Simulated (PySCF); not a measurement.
## Electronic structure of C₄H₅ClN₂Si in real space

```xyz
13

Si    2.3918   -0.0549    0.2976
C     0.5109    0.1311    0.1433
C    -0.3234   -0.7656   -0.5391
C    -1.6762   -0.5113   -0.5615
C    -2.0933    0.6382    0.1161
Cl   -3.7563    1.0617    0.1564
N    -1.2659    1.4465    0.7434
N     0.0077    1.1938    0.7516
H     2.9920    1.2706    0.2396
H     2.8252   -0.8951   -0.8241
H     2.6757   -0.7370    1.5603
H     0.0934   -1.6299   -1.0352
H    -2.3860   -1.1477   -1.0662
```

Geometry: GFN2-xTB.

Theory: PBE0/def2-SVPD, SCF density, gas phase (PySCF 2.14.0).

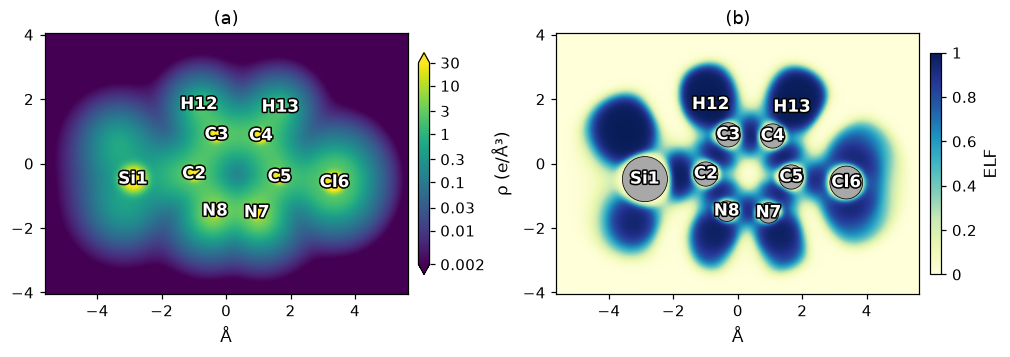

Figure 1. (a) electron density; (b) ELF on the plane of atoms C2, C3 and C4. Grey discs cover the atomic cores in the ELF map.

### Interpret the plot.

The section cuts through Si, C, Cl, N and H sites.
N–N (1.30 Å): the density is about 2.8 e/Å³ at the midpoint; the ELF peaks at about 0.90 between the atoms; localised, covalent bonding.
C–N (1.32 Å): the density is about 2.6 e/Å³ at the midpoint; the ELF peaks at about 0.90 between the atoms: localised, covalent bonding.
C–C (1.38 Å): the density is about 2.1 e/Å³ at the midpoint; the ELF peaks at about 0.95 between the atoms: localised, covalent bonding.
C–Cl (1.72 Å): ρ at the midpoint is about 1.5 e/Å³; the ELF peaks at about 0.90 between the atoms: a shared electron pair.
C–Si (1.90 Å): ρ is about 0.94 e/Å³ halfway; the ELF peaks at about 1 between the atoms; localised, covalent bonding.
The ELF also peaks beside N7, N8 and Cl6, away from the bonds: lone-pair regions.

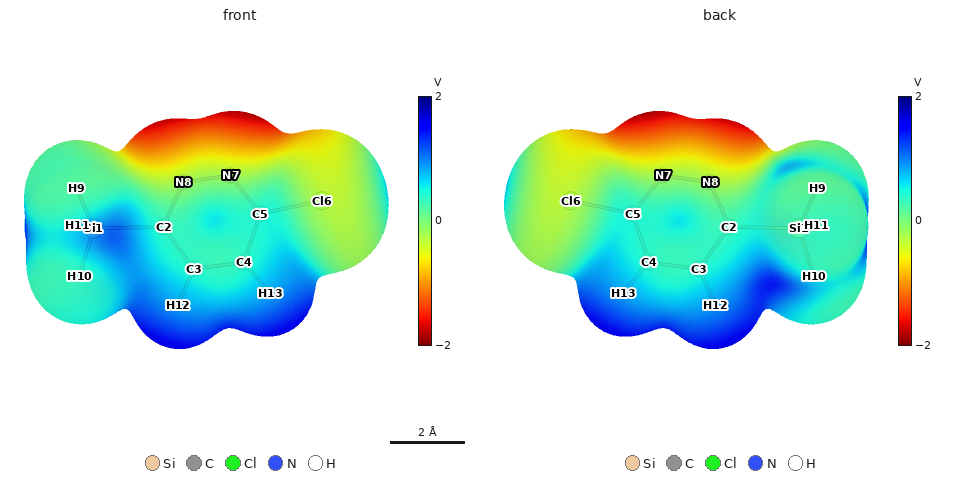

Figure 2. The molecular electrostatic potential painted on the density surface at 0.002 e/bohr³, seen from the front and from behind; red is negative and blue positive.

### Which sites attract a positive test charge, and which a negative one?

A positive charge is drawn to the negative regions and a negative charge to the positive ones. The most negative region (about −1.8 V) lies over N7, the most positive (about +1.6 V) over H12 and H13. Cl6 shows a σ-hole: about +0.7 V at the tip opposite its bond, against about −0.4 V on its flanks. N7 is a likely acceptor of a hydrogen bond.

Time and hardware: the TDDFT PBE0/def2-SVPD run behind this (13 atoms in its input) took 97 s (wall time) on one thread of Intel Xeon at 2.5 GHz, with a peak memory of 0.85 GiB. The host was shared, so the time is rough.
